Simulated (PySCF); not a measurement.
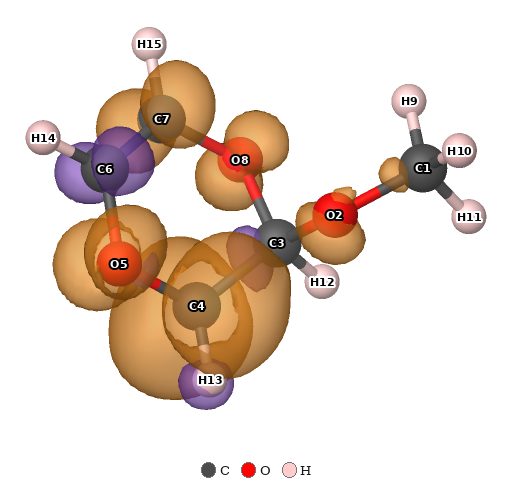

C5H7O3 (doublet). Isosurfaces of the spin density at +0.015 (orange) and −0.015 e/Å³ (purple), seen across its widest extent.

Geometry: GFN2-xTB.

Level of theory: UKS B3LYP, pcH-1 on C H O, non-relativistic, mean-field spin-orbit, GIAO (PySCF).

```xyz
15

C     2.2195    0.1927    0.4543
O     1.0034   -0.5244    0.4864
C     0.2155   -0.3787   -0.6715
C    -0.9040   -1.3598   -0.6110
O    -1.9650   -1.0809    0.1743
C    -2.1455    0.2189    0.4968
C    -1.3524    1.1928    0.0297
O    -0.2724    0.9522   -0.7739
H     2.0429    1.2668    0.3486
H     2.7126   -0.0090    1.4023
H     2.8488   -0.1515   -0.3743
H     0.8340   -0.5335   -1.5710
H    -0.7401   -2.4064   -0.7792
H    -2.9941    0.3906    1.1345
H    -1.5075    2.2382    0.2321
```

Which atoms carry the spin?

Answer. The unpaired spin (1 electron) lies mostly on C4 (about 0.6) and O5 (about 0.2), in electrons by Hirshfeld's partition.

Time and hardware: the PySCF run behind this (15 atoms in its input) needed 70 s on one thread of Arm Neoverse V2, with a peak memory of 0.97 GiB. The host was shared with other jobs, which can slow a run.
